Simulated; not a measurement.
# Monolayer MnO2 (1H type, a generated structure): what a tunnelling microscope would see

Aim: relax monolayer MnO2 (1H type, a generated structure), then simulate its STM images at several biases.

Program: an electronic-structure code. Level of theory: DFT PBE+D3(BJ), scalar-relativistic, plane waves, PAW. These are calculated values, not measurements.

### Step 1. The system as given

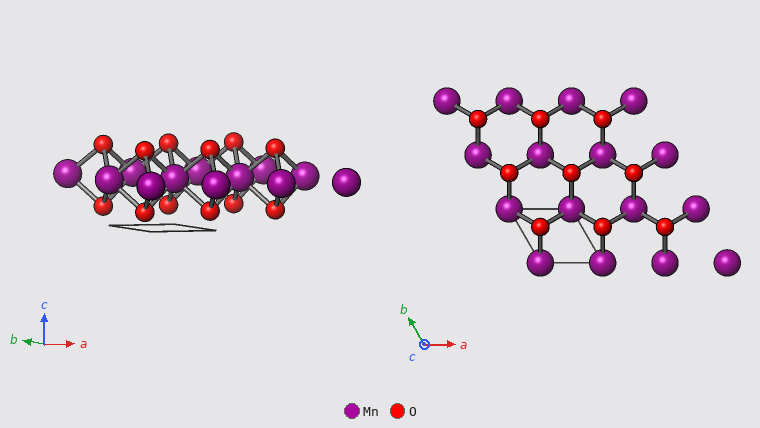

Start, viewed from the side (left, normal up) and from above (right); manganese purple, oxygen red; 3×3 surface cells (two deep in side views), with atoms on the cell's edges repeated; the outline under the slab is one cell, and the vacuum is left out.

Coordinates:

```cif
data_structure
_symmetry_space_group_name_H-M 'P-6m2'
_symmetry_Int_Tables_number 187
_cell_length_a 2.6420
_cell_length_b 2.6420
_cell_length_c 19.4803
_cell_angle_alpha 90.000
_cell_angle_beta 90.000
_cell_angle_gamma 120.000
_cell_volume 117.76
loop_
_atom_site_label
_atom_site_type_symbol
_atom_site_symmetry_multiplicity
_atom_site_Wyckoff_symbol
_atom_site_fract_x
_atom_site_fract_y
_atom_site_fract_z
_atom_site_occupancy
Mn1 Mn 1 b 0.00000 0.00000 0.50000 1
O1 O 2 h 0.33333 0.66667 0.56366 1
```

Free-standing sheet.

### Step 2. Relaxing the sheet and its cell in the plane

input.yaml

```yaml
crystal:
  lattice:
    - [2.64196184, 0.0, 0.0]
    - [-1.32098092, 2.28800607, 0.0]
    - [0.0, 0.0, 19.4803311499]
  atoms:
    - { symbol: Mn, position: [0.0, 0.0, 0.5], spin: 4.0 }
    - { symbol: O, position: [0.33333333, 0.66666667, 0.5636624483] }
    - { symbol: O, position: [0.33333333, 0.66666667, 0.4363375517] }
basis:
  ecutwfc: 420.0
  fft_grid_basis: typed
kpoints:
  mp_grid: { grid: [15, 15, 1] }
hamiltonian:
  xc: pbe
  dispersion: d3bj
  pseudopotentials: { kind: paw }
scf:
  occupations: { method: gaussian, width: 0.05 }
output:
  forces: true
  eigenvalues: true
  populations: true
  stress: true
efield:
  axis: 3
  dipole_correction: true
  ramp_width: 0.04
magnetization:
  spin_polarized: true
relax:
  adjacent_minimum: "off"
  f_tol: 0.02
  max_steps: 60
  cell: { fix: [c, alpha, beta], stress_tol: 0.05 }
```

Command:

```
$ dft run input.yaml --threads 1 --pin off --max-ram 2211MiB --backend cpu --events-out ev --progress --plain --runs-dir out
```

Log:

```text
Warning: RAYON_NUM_THREADS=1 ignored (pool sized by the plan → 1); use --threads N
Engine: dft, aarch64-unknown-linux-gnu
Pseudopotentials: kind: paw
Pseudopotential: Mn, paw, valence charge 15, recommended cutoff 420 eV (normal), Mn.paw
Pseudopotential: O, paw, valence charge 6, recommended cutoff 420 eV (normal), O.paw
Functional definition: PBE
  parameter kappa = 0.804
  parameter beta = 0.06672455060314922
  exchange = pbe_x(kappa = kappa, mu = beta*pi^2/3)
  correlation = pbe_c(beta = beta)
Crystal: 3 atoms, lattice volume = 117.755 Å³
Basis set: ecut = 420 eV, 2351 PW (Γ), exchange–correlation on 36×36×270 points (8 copies of the dense FFT grid, shifted against one another)
Bands: 20, of which v1, the nominal top of the filled ones, is band 14 counted from 1 (13 counted from 0)
Symmetry: 6 space group operations
k-points: 27 of 225 (time reversal used)
Non-local potential: Mn, projectors of the file, l = 0: 3, l = 1: 2, l = 2: 3, l = 3: 1
Non-local potential: O, projectors of the file, l = 0: 2, l = 1: 2, l = 2: 1
PAW form: soft (Blöchl's): semilocal exchange-correlation on the pseudo side does not see the compensation charge
PAW one-centre angular grid: Mn, 590 points (default); XC on 64 Gauss nodes
PAW one-centre angular grid: O, 110 points (default); XC on 64 Gauss nodes
Initial density: superposition of atomic densities (neutral atoms: chi_scale 0, normalization atom)
Starting moments: Σ|m| = 4 μB on 1 of 3 sites
Initial wavefunctions: pseudopotential atomic-orbital guess
Functional: x = pbe(κ = 0.804, μ = 0.2195149727645171), c = pbe(β = 0.06672455060314922)
SCF iter   1: F=—  HF=-5034.131111 eV  |F-HF|=—  |Δ(HF+E_count)|=         —  Δρ=7.16e-2 (↑7.16e-2 ↓4.43e-2)  dr2=1.43e1  dr2_m=7.87e-1  M=3.000 μB ∫|m|=3.239 μB  β_m=1.00  ethr=3.10e-3  p=0.000 e·Å  D=1.49e-13 V/Å  ΔV_dip=-0.00 eV  dr2_dipole=1.34e-7  V_vac-E_F(+/−)=8.48/8.48 eV  ⟨swp⟩=8.7  Hψ=6631  notcnv=0
Mixer restart at iter 1: flushing history
efield: sawtooth ramp at fractional position 0.9800 (placed from the atoms, in the widest stretch of the axis that holds none; the zero of the levels goes with the place), width 0.0400; the density the first Hamiltonian is built on has a dipole p = 0.000 e·Å; the dipole correction subtracts the counter field D = 1.49e-13 V/Å, which shifts the + side's vacuum level by -0.00 eV against the − side's; the planar-averaged density in the ramp window peaks in size at 2.6e-6 e/Å³
preconditioner: auto → LDOS  [metal: Δε(μ)=0.013 eV  Ē_g=13.813 eV  σ=0.050 eV  W_gap=0.15  n_scr=12 (ndim 8)  ℏωp=14.9 eV  f_vac=0.721  D(μ)=1.53/eV (n_scr^D=8)]
spin=Collinear: LDOS preconditioning applied to the charge; magnetization (m = ρ↑ − ρ↓) channel mixes plain (no charge-response kernel on spin).
SCF iter   2: F=—  HF=-5032.697405 eV  |F-HF|=—  |Δ(HF+E_count)|=    1.43e0  Δρ=3.83e-2 (↑3.83e-2 ↓3.60e-2)  dr2=6.86e0  dr2_m=7.16e-3  M=3.000 μB ∫|m|=3.155 μB  β_m=0.36  ethr=3.10e-3  p=-0.000 e·Å  D=-7.16e-6 V/Å  ΔV_dip=0.00 eV  dr2_dipole=8.78e-9  V_vac-E_F(+/−)=8.06/8.06 eV  ⟨swp⟩=3.2  Hψ=2454  notcnv=0  defer=99  κ⁻¹=1.0e0(r=1)
SCF iter   3: F=—  HF=-5031.243344 eV  |F-HF|=—  |Δ(HF+E_count)|=    1.45e0  Δρ=2.67e-2 (↑1.32e-2 ↓2.67e-2)  dr2=4.10e-1  dr2_m=3.67e-1  M=2.689 μB ∫|m|=2.898 μB  β_m=1.00  ethr=3.10e-3  p=-0.000 e·Å  D=-4.94e-6 V/Å  ΔV_dip=0.00 eV  dr2_dipole=5.10e-8  V_vac-E_F(+/−)=7.53/7.53 eV  ⟨swp⟩=3.6  Hψ=2476  notcnv=0  defer=98  κ⁻¹=3.4e-2(r=2)
SCF iter   4: F=—  HF=-5031.713489 eV  |F-HF|=—  |Δ(HF+E_count)|=   4.70e-1  Δρ=5.88e-3 (↑5.88e-3 ↓4.44e-3)  dr2=2.68e-2  dr2_m=1.58e-2  M=2.212 μB ∫|m|=2.731 μB  β_m=1.00  ethr=1.52e-3  p=-0.000 e·Å  D=-1.64e-6 V/Å  ΔV_dip=0.00 eV  dr2_dipole=1.27e-8  V_vac-E_F(+/−)=7.63/7.63 eV  ⟨swp⟩=2.3  Hψ=2470  notcnv=0  defer=103  κ⁻¹=3.7e-3(r=3)
SCF iter   5: F=—  HF=-5033.133365 eV  |F-HF|=—  |Δ(HF+E_count)|=         —  Δρ=5.22e-2 (↑5.22e-2 ↓4.23e-2)  dr2=1.39e-1  dr2_m=2.37e0  M=1.000 μB ∫|m|=1.280 μB  β_m=1.00  ethr=9.92e-5  p=-0.000 e·Å  D=-4.09e-6 V/Å  ΔV_dip=0.00 eV  dr2_dipole=6.94e-11  V_vac-E_F(+/−)=7.04/7.04 eV  ⟨swp⟩=2.6  Hψ=1808  notcnv=0  defer=103  κ⁻¹=3.7e-3(r=3)
SCF iter   6: F=—  HF=-5032.893388 eV  |F-HF|=—  |Δ(HF+E_count)|=   2.40e-1  Δρ=2.37e-2 (↑1.72e-2 ↓2.37e-2)  dr2=1.11e0  dr2_m=3.53e-2  M=1.000 μB ∫|m|=1.319 μB  β_m=0.59  ethr=1.85e-4  p=0.000 e·Å  D=1.04e-4 V/Å  ΔV_dip=-0.00 eV  dr2_dipole=4.55e-7  V_vac-E_F(+/−)=7.80/7.80 eV  ⟨swp⟩=4.5  Hψ=3095  notcnv=0  defer=103  κ⁻¹=3.7e-3(r=3)
SCF iter   7: F=—  HF=-5032.465180 eV  |F-HF|=—  |Δ(HF+E_count)|=   4.28e-1  Δρ=7.07e-3 (↑7.07e-3 ↓6.94e-3)  dr2=1.37e-1  dr2_m=3.40e-3  M=1.000 μB ∫|m|=1.307 μB  β_m=1.00  ethr=1.85e-4  p=0.000 e·Å  D=1.35e-4 V/Å  ΔV_dip=-0.00 eV  dr2_dipole=4.78e-7  V_vac-E_F(+/−)=7.41/7.41 eV  ⟨swp⟩=3.5  Hψ=3122  notcnv=0  defer=122  κ⁻¹=1.7e-3(r=4)
SCF iter   8: F=—  HF=-5032.432048 eV  |F-HF|=—  |Δ(HF+E_count)|=   3.31e-2  Δρ=2.52e-3 (↑2.52e-3 ↓2.13e-3)  dr2=5.68e-3  dr2_m=4.88e-3  M=1.000 μB ∫|m|=1.230 μB  β_m=1.00  ethr=1.85e-4  p=0.000 e·Å  D=1.37e-4 V/Å  ΔV_dip=-0.00 eV  dr2_dipole=2.24e-7  V_vac-E_F(+/−)=7.16/7.16 eV  ⟨swp⟩=3.0  Hψ=2201  notcnv=0  defer=122  κ⁻¹=2.7e-4(r=5)
SCF iter   9: F=—  HF=-5032.440144 eV  |F-HF|=—  |Δ(HF+E_count)|=   8.10e-3  Δρ=1.57e-3 (↑1.04e-3 ↓1.57e-3)  dr2=4.96e-3  dr2_m=5.14e-4  M=1.000 μB ∫|m|=1.215 μB  β_m=1.00  ethr=2.10e-5  p=0.000 e·Å  D=1.16e-4 V/Å  ΔV_dip=-0.00 eV  dr2_dipole=1.31e-7  V_vac-E_F(+/−)=7.16/7.16 eV  ⟨swp⟩=3.6  Hψ=2770  notcnv=0  defer=120  κ⁻¹=8.6e-5(r=6)
SCF iter  10: F=—  HF=-5032.446158 eV  |F-HF|=—  |Δ(HF+E_count)|=   6.01e-3  Δρ=5.42e-4 (↑5.42e-4 ↓3.53e-4)  dr2=3.32e-4  dr2_m=4.60e-5  M=1.000 μB ∫|m|=1.209 μB  β_m=1.00  ethr=1.84e-5  p=0.000 e·Å  D=8.98e-5 V/Å  ΔV_dip=-0.00 eV  dr2_dipole=6.05e-8  V_vac-E_F(+/−)=7.10/7.10 eV  ⟨swp⟩=2.4  Hψ=1940  notcnv=0  defer=120  κ⁻¹=1.1e-5(r=7)
SCF iter  11: F=—  HF=-5032.449190 eV  |F-HF|=—  |Δ(HF+E_count)|=   3.03e-3  Δρ=3.34e-4 (↑3.34e-4 ↓2.38e-4)  dr2=9.89e-5  dr2_m=2.65e-5  M=1.000 μB ∫|m|=1.217 μB  β_m=1.00  ethr=1.23e-6  p=0.000 e·Å  D=6.06e-5 V/Å  ΔV_dip=-0.00 eV  dr2_dipole=1.89e-8  V_vac-E_F(+/−)=7.09/7.09 eV  ⟨swp⟩=2.3  Hψ=2002  notcnv=0  defer=120  κ⁻¹=2.2e-6(r=8)
SCF iter  12: F=—  HF=-5032.450053 eV  |F-HF|=—  |Δ(HF+E_count)|=   8.64e-4  Δρ=1.80e-4 (↑1.80e-4 ↓1.80e-4)  dr2=2.01e-5  dr2_m=2.37e-5  M=1.000 μB ∫|m|=1.224 μB  β_m=1.00  ethr=3.66e-7  p=0.000 e·Å  D=3.77e-5 V/Å  ΔV_dip=-0.00 eV  dr2_dipole=8.54e-9  V_vac-E_F(+/−)=7.11/7.11 eV  ⟨swp⟩=2.8  Hψ=2038  notcnv=0  defer=120  κ⁻¹=6.8e-7(r=8)
SCF iter  13: F=—  HF=-5032.450307 eV  |F-HF|=—  |Δ(HF+E_count)|=   2.54e-4  Δρ=7.89e-5 (↑7.74e-5 ↓7.89e-5)  dr2=1.54e-5  dr2_m=1.19e-6  M=1.000 μB ∫|m|=1.221 μB  β_m=1.00  ethr=7.44e-8  p=0.000 e·Å  D=2.32e-5 V/Å  ΔV_dip=-0.00 eV  dr2_dipole=3.69e-9  V_vac-E_F(+/−)=7.12/7.12 eV  ⟨swp⟩=2.2  Hψ=1612  notcnv=0  defer=120  κ⁻¹=1.3e-6(r=8)
SCF iter  14: F=—  HF=-5032.450397 eV  |F-HF|=—  |Δ(HF+E_count)|=   8.97e-5  Δρ=3.86e-5 (↑3.86e-5 ↓2.85e-5)  dr2=1.90e-6  dr2_m=6.44e-7  M=1.000 μB ∫|m|=1.218 μB  β_m=1.00  ethr=5.69e-8  p=0.000 e·Å  D=1.01e-5 V/Å  ΔV_dip=-0.00 eV  dr2_dipole=7.45e-10  V_vac-E_F(+/−)=7.12/7.12 eV  ⟨swp⟩=2.1  Hψ=1720  notcnv=0  defer=120  κ⁻¹=1.0e-6(r=8)
SCF iter  15: F=—  HF=-5032.450401 eV  |F-HF|=—  |Δ(HF+E_count)|=   3.54e-6  Δρ=1.91e-5 (↑1.91e-5 ↓1.24e-5)  dr2=4.42e-7  dr2_m=9.26e-8  M=1.000 μB ∫|m|=1.220 μB  β_m=1.00  ethr=7.03e-9  p=0.000 e·Å  D=8.01e-6 V/Å  ΔV_dip=-0.00 eV  dr2_dipole=3.89e-10  V_vac-E_F(+/−)=7.12/7.12 eV  ⟨swp⟩=2.1  Hψ=1829  notcnv=0  defer=120  κ⁻¹=5.2e-7(r=8)
SCF iter  16: F=—  HF=-5032.450406 eV  |F-HF|=—  |Δ(HF+E_count)|=   5.07e-6  Δρ=7.69e-6 (↑7.69e-6 ↓5.38e-6)  dr2=9.61e-8  dr2_m=6.08e-9  M=1.000 μB ∫|m|=1.221 μB  β_m=1.00  ethr=1.64e-9  p=0.000 e·Å  D=4.11e-6 V/Å  ΔV_dip=-0.00 eV  dr2_dipole=8.03e-11  V_vac-E_F(+/−)=7.12/7.12 eV  ⟨swp⟩=3.0  Hψ=2041  notcnv=0  defer=120  κ⁻¹=3.6e-6(r=8)
SCF iter  17: F=—  HF=-5032.450406 eV  |F-HF|=—  |Δ(HF+E_count)|=   6.82e-7  Δρ=1.97e-6 (↑1.91e-6 ↓1.97e-6)  dr2=6.44e-9  dr2_m=2.17e-10  M=1.000 μB ∫|m|=1.221 μB  β_m=1.00  ethr=3.56e-10  p=0.000 e·Å  D=2.25e-6 V/Å  ΔV_dip=-0.00 eV  dr2_dipole=2.28e-11  V_vac-E_F(+/−)=7.12/7.12 eV  ⟨swp⟩=2.1  Hψ=1560  notcnv=0  defer=120  κ⁻¹=9.3e-7(r=8)
SCF iter  18: F=-5032.450407 eV  HF=-5032.450407 eV  |F-HF|=5.03e-8  |Δ(HF+E_count)|=   1.24e-7  Δρ=2.17e-6 (↑1.24e-6 ↓2.17e-6)  dr2=1.12e-8  dr2_m=4.88e-10  M=1.000 μB ∫|m|=1.220 μB  ethr=2.38e-11  p=0.000 e·Å  D=1.32e-6 V/Å  ΔV_dip=-0.00 eV  dr2_dipole=9.09e-12  V_vac-E_F(+/−)=7.12/7.12 eV  ⟨swp⟩=11.4  Hψ=5996  notcnv=0
SCF 1 converged in 18 iterations: F = -5032.450407 eV  dr2 = 1.12e-8
relax step   1: F+E_penalty+E_count = -5032.45040660 eV  Δ(F+E_penalty+E_count) = +0.000e0 eV  max|allowed force component| = 2.657e0 eV/Å  Δτ_max = 0.0000 Å  P = -4.132 GPa  Ω = 117.755 Å³  fix = [c, alpha, beta]  reactions: c -8.974 GPa  (18 SCF iters, dr2 threshold 1.00e-7 eV, accepted)
[... 21 lines left out ...]
relax step   2: F+E_penalty+E_count = -5032.71319697 eV  Δ(F+E_penalty+E_count) = -2.628e-1 eV  max|allowed force component| = 5.923e-1 eV/Å  Δτ_max = 0.0979 Å  P = -2.428 GPa  Ω = 122.152 Å³  energy of the carried Pulay correction = -5.877e-3 eV  fix = [c, alpha, beta]  reactions: c -1.833 GPa  (11 SCF iters, dr2 threshold 3.00e-7 eV, accepted)
[... 21 lines left out ...]
relax step   3: F+E_penalty+E_count = -5032.76134935 eV  Δ(F+E_penalty+E_count) = -4.815e-2 eV  max|allowed force component| = 4.152e-2 eV/Å  Δτ_max = 0.0154 Å  P = -0.283 GPa  Ω = 118.668 Å³  energy of the carried Pulay correction = -1.238e-3 eV  fix = [c, alpha, beta]  reactions: c -0.137 GPa  (12 SCF iters, dr2 threshold 3.00e-7 eV, accepted)
[... 20 lines left out ...]
relax step   4: F+E_penalty+E_count = -5032.76270393 eV  Δ(F+E_penalty+E_count) = -1.355e-3 eV  max|allowed force component| = 8.565e-3 eV/Å  Δτ_max = 0.0005 Å  P = +0.026 GPa  Ω = 118.107 Å³  energy of the carried Pulay correction = -4.778e-4 eV  fix = [c, alpha, beta]  reactions: c +0.022 GPa  (13 SCF iters, dr2 threshold 3.00e-7 eV, accepted)
[... 16 lines left out ...]
relax step   5: F+E_penalty+E_count = -5032.76317265 eV  Δ(F+E_penalty+E_count) = -4.687e-4 eV  max|allowed force component| = 8.483e-3 eV/Å  Δτ_max = 0.0000 Å  P = +0.025 GPa  Ω = 118.107 Å³  fix = [c, alpha, beta]  reactions: c +0.022 GPa  stress off target by 2.65e-2 GPa on what of the cell is left free  SCF on the basis re-selected at this cell (its energy is not comparable with the rows above)  (9 SCF iters)
basis re-selected at this cell: Δ(F+E_penalty+E_count) = -4.687e-4 eV, ΔP = -0.001 GPa vs the last step (what re-selecting the basis moved, of the pressure what is left beyond the Pulay correction that the steps carried, after the strain that the cell walked since its last selection, with what the two solves' SCF thresholds leave and, on support functions, any second-order correction that the steps lacked; it is no measure of the basis error at this ecutwfc). This SCF's stress stands 2.65e-2 GPa from its target on what of the cell is left free (relax.cell.stress_tol is 5.00e-2 GPa) and its largest allowed force component is 8.48e-3 eV/Å (relax.f_tol is 2.00e-2 eV/Å): within both
SCF converged after 9 iterations
Stability not checked: this state was not tested for a lower state beside it, because the mixer in use, unlike msr1, does not test its closes by its own steps (another_mixer; see scf.mixing.algorithm and scf.lower_state_search)
Magnetization: 0.8815 μB (13.9408 up, 13.0592 down)
Absolute magnetization: 1.0119 μB (∫|ρ↑−ρ↓|, with the PAW one-centre terms)
Spin contamination: 0.0161 ħ² per cell (⟨S²⟩ above its minimum at these occupations)
Per-site moments (μB) at R_I (Å): [(0.8523247596184164, 0.7829225137795489), (-0.02507837757646972, 0.7829225137795489), (-0.025078377241251327, 0.7829225139907016)]
Free energy (F): -5032.763173 eV
Harris-Foulkes:  -5032.763173 eV  (|F-HF|=7.28e-12)
Internal energy: -5032.760906 eV  (E = F + TS)
E sigma→0 (E₀):  -5032.762039 eV
Entropy (-TS):   -0.002267 eV (-0.756 meV/atom)
Fermi energy:    -2.441857 eV
Dipole field:    D = 0.000000 V/Å  (p = 0.000000 e·Å, saw-weighted, corrected)
Work function:   Φ+ = 6.6900 eV   Φ− = 6.6897 eV
Levels:          The Fermi level and band energies are counted from a zero that moves with the ramp; work functions are not
--- Per-component energies (eV) ---
  E_band       = -669.839537
  E_kinetic    = 653.016017
  E_local      = -27761.241979  (includes V_loc(G=0)·N_el)
  E_nonlocal   = 331.109888
  E_hartree    = 13400.126996
  E_xc         = -261.542218
  E_vxc        = -334.313949  (∫ρ·V_xc dr)
  E_paw        = -1609.156054  (= ΣΔE_a)
  E_vpaw       = -358.668307  (= ΣTr[D̂ρ^β])
  E_aug_tail   = 0.004732  (compensation charges beyond the density's cutoff)
  E_efield     = 0.000000  (sawtooth field / dipole correction)
  E_vefield    = 0.000000  (∫n·V_field dr)
  E_ewald      = 10215.229274
  E_disp       = -0.307561  (pairwise vdW)
  E_smearing   = -0.002267  (= −TS)
  E_closure    = -0.000000  (closes the sum)
  Σ components = -5032.763173   (vs F -5032.763173, Δ=0.00e0)
--- Forces (eV/Å), atoms counted from 1 ---
  atom   1  Mn     0.00000000    -0.00000000    -0.00000002
  atom   2  O      0.00000000    -0.00000000     0.00848314
  atom   3  O      0.00000000    -0.00000000    -0.00848311
  max |Σ_I F_I| component: 1.74e-10 eV/Å
--- Stress (GPa, compression-positive) ---
        0.026493       0.000000      -0.000000
        0.000000       0.026493      -0.000000
        0.000000      -0.000000       0.022202
  P = ⅓ Tr σ = 0.0251 GPa (0.251 kbar)
--- Band table (eV; the first three rows and the last of 54) ---
  k-point 0 ↑: bands = ["-83.8477", "-52.4856", "-52.4671", "-52.4671", "-23.5060", "-21.6212", "-10.0031", "-7.9396", "-7.9396", "-6.4819", "-6.4819", "-5.2807", "-3.5985", "-1.8920", "-1.8920", "-1.8332", "-1.8332", "3.1180", "3.9969", "4.1820"]
  k-point 1 ↑: bands = ["-83.8456", "-52.4827", "-52.4824", "-52.4705", "-23.4466", "-21.6012", "-9.9324", "-8.0554", "-7.8774", "-6.6558", "-6.5681", "-5.1672", "-3.6838", "-1.9536", "-1.8917", "-1.8837", "-1.8120", "3.3375", "4.1216", "4.3272"]
  k-point 2 ↑: bands = ["-83.8395", "-52.5256", "-52.4802", "-52.4746", "-23.2767", "-21.5438", "-9.7500", "-8.3384", "-7.6977", "-7.0368", "-6.7957", "-5.0058", "-3.9510", "-2.0453", "-2.0261", "-2.0035", "-1.6022", "3.9037", "4.4916", "4.7620"]
  k-point 26 ↓: bands = ["-82.7047", "-51.6205", "-51.5729", "-51.4809", "-21.8600", "-21.0456", "-9.7082", "-8.5503", "-8.4677", "-7.9989", "-6.9603", "-5.7307", "-4.0062", "-2.6194", "-0.9314", "-0.6814", "-0.0899", "8.2410", "12.0080", "12.1397"]
--- Relaxed structure (4 steps of the walk, 4 accepted, 1 SCFs on fresh bases) ---
  F+E_penalty+E_count = -5032.76317265 eV   max|allowed force component| = 8.483e-3 eV/Å   (the final SCF, on the basis selected at the relaxed cell)
  cell:  # Å, volume = 118.1067 Å³
    - [2.645902326247518, 6.920685031433326e-35, 1.707793814154078e-82]
    - [-1.322951163123759, 2.2914186304626925, -1.8328666894472557e-81]
    - [1.259230490254102e-81, -1.4878208176133578e-80, 19.4803311499]
  atoms:
    - { symbol: Mn, position: [3.700743444384976e-17, 3.289549685743081e-17, 0.500000000014759] }
    - { symbol: O, position: [0.33333333333333337, 0.6666666666666666, 0.5578225271817954] }
    - { symbol: O, position: [0.33333333333333337, 0.6666666666666666, 0.4421774728034457] }
--- Löwdin populations: 3 sites ---
  site symbol       q [e]    m [muB]
     0     Mn     13.9539     0.9232
     1      O      6.4602    -0.0214
     2      O      6.4602    -0.0214
  spilling = 0.004652 (of n_electrons = 27.000000)
```

Wall time 3.1 min (1 thread of Arm Neoverse N1, shared host); peak memory 0.41 GiB.

Relaxation path:

```csv
step,E - E(step 1) (eV/cell),largest force component (eV/Å)
1,0.0000,2.6572
2,-0.2628,0.5923
3,-0.3109,0.0415
4,-0.3123,0.0086
5,-0.3128,0.0085
```

Step 1 is the start. Step 5 repeats the geometry before it on a plane-wave basis chosen anew for that cell, so its energy need not be comparable with the rows above.

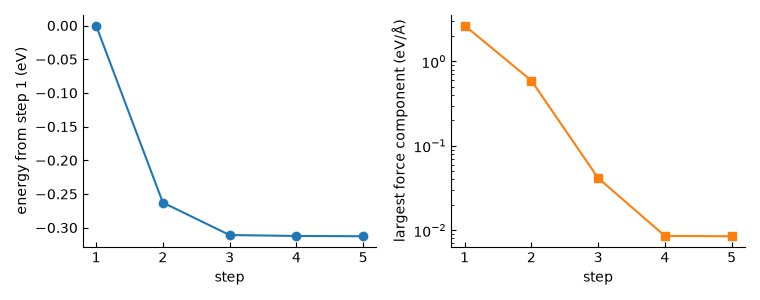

Energy and largest force along the relaxation.

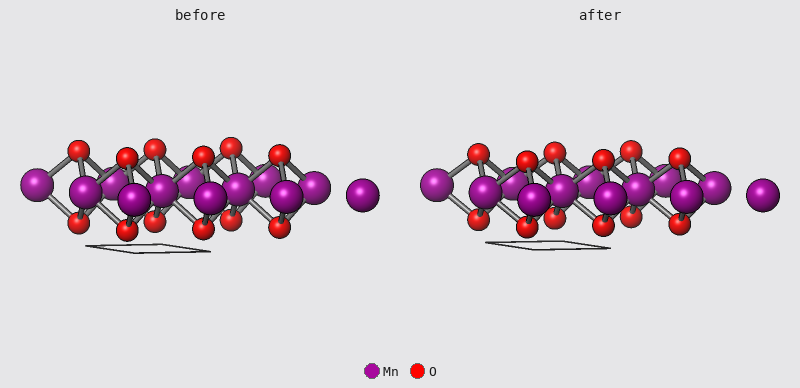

The structure before (left) and after (right) the relaxation, drawn at the same scale.

|  | before | after | change |
| --- | --- | --- | --- |
| a (Å) | 2.642 | 2.646 | +0.1 % |
| b (Å) | 2.642 | 2.646 | +0.1 % |
| γ (°) | 120.00 | 120.00 | +0.0 % |
| thickness between outer atoms (Å) | 2.480 | 2.253 | -9.2 % |

A dipole layer in the vacuum cancels the field that periodic copies would set up if the slab's two faces differ.

This gives work function 6.69 eV.

### Step 3. The cell for the images

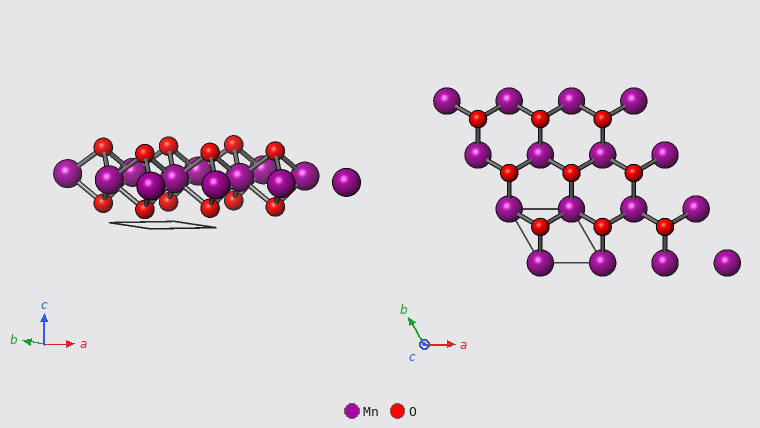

Clean surface before relaxation, seen from the side (left, normal up) and from above (right); manganese purple, oxygen red. 3×3 surface cells are drawn (two deep in side views), with atoms on the cell's edges repeated; the outline under the slab is one cell, and the vacuum is left out.

[end of part 1 of 3]
